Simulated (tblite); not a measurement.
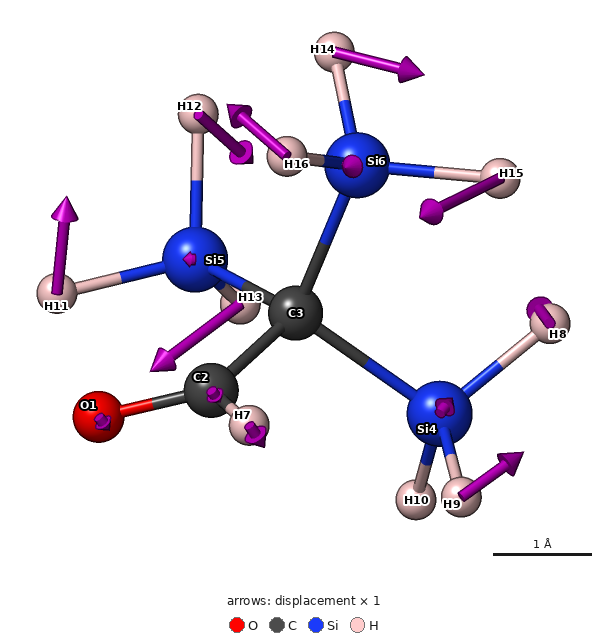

A relaxation of C$_{2}$H$_{10}$OSi$_{3}$. The starting structure is drawn; purple arrows show the displacements, at their true length. The two geometries are superimposed by the best rigid fit.

The picture is a ball-and-stick view, seen at a tilt.

Theory: tblite, GFN2-xTB geometry optimisation, gas phase. 

### Atoms of which element are displaced furthest, and by how much?

Hydrogen: up to 1.53 Å, against 0.30 Å for silicon.

### Describe the change and its energy.

The largest move after the best rigid fit is that of H15, 1.53 Å. By element the largest moves are H 1.53 Å, Si 0.30 Å, O 0.21 Å, C 0.20 Å. Among the contacts that change: C3–Si5 1.843 → 1.922 Å, O1–Si5 2.721 → 2.643 Å, C3–Si4 1.845 → 1.909 Å, C3–Si6 1.869 → 1.909 Å. Bond angles that change, for instance: C2–C3–Si5 107.5° → 102.1°, C3–Si4–H9 104.2° → 109.5°, C3–Si5–H13 115.2° → 110.1°. Among other motions, groups turn about C3–Si5 by about 55°, C3–Si6 by about 55°, C3–Si4 by about 25°. The energy falls by 75.7 kJ/mol in 138 geometry steps.

The GFN2-xTB geometry optimisation behind this (16 atoms in its input) took 1.1 s (wall time) on one thread of Intel Xeon Platinum 8488C, with a peak memory of 0.18 GiB. The host was shared, so the time is rough.
